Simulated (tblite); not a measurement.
**Run report: C6H8FN, relaxed scan**

System: C6H8FN, SMILES C=NC[C@@H]1CC=C1F.
Method: GFN2-xTB relaxed scan under a harmonic restraint, gas phase (tblite 0.8.0).

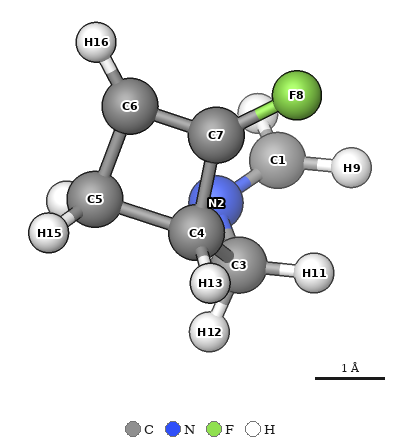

**Figure 1.** The structure as given in the input (ball-and-stick view, seen at a tilt; atoms are numbered from 1 in the order of the input).

### Input file
```
{"job": {"xc": "GFN2-xTB", "basis": "xTB", "coordinate": [["t", [8, 0, 1, 2], 0.5], ["t", [9, 0, 1, 2], 0.5]], "kind": "drive"}, "charge": 0, "multiplicity": 1}
C      2.361796     0.592638    -0.144679
N      1.260102     0.512911    -0.728649
C      0.608610    -0.754787    -0.874627
C     -0.741961    -0.736959    -0.156377
C     -1.622275     0.530394    -0.365104
C     -1.488846     0.767166     1.120711
C     -0.728524    -0.305286     1.280629
F     -0.118161    -0.871380     2.330269
H      2.906237    -0.262680     0.272781
H      2.821283     1.564626    -0.042556
H      1.215511    -1.591175    -0.487667
H      0.432682    -0.905978    -1.944396
H     -1.261614    -1.679686    -0.338741
H     -1.143474     1.284812    -0.983452
H     -2.632961     0.336033    -0.718342
H     -1.876004     1.528294     1.768790
```

The first line tells a small driver script what to run in tblite; the rest is the geometry in Å.

Launch command:
```bash
OMP_NUM_THREADS=1 python <driver script> task.json out
```

### The program's output
```
point  coordinate     E/eV
  0    -75.500     -666.50120
  1    -61.500     -666.31731
  2    -47.400     -666.01437
  3    -31.300     -665.64135
  4    -14.400     -665.64524
  5      0.800     -665.64777
  6     15.800     -665.64920
  7     32.100     -665.68777
  8     48.500     -665.98958
  9     62.800     -666.24828
 10     76.700     -666.40600
 11     90.600     -666.44533
```

### Results in brief

```tsv
quantity	value
outcome	converged
hardware	1 CPU thread, shared host
wall time	5.3 s
peak memory	0.19 GiB
```

Hardware used: one thread of Arm Neoverse N1. The machine was shared with other jobs.
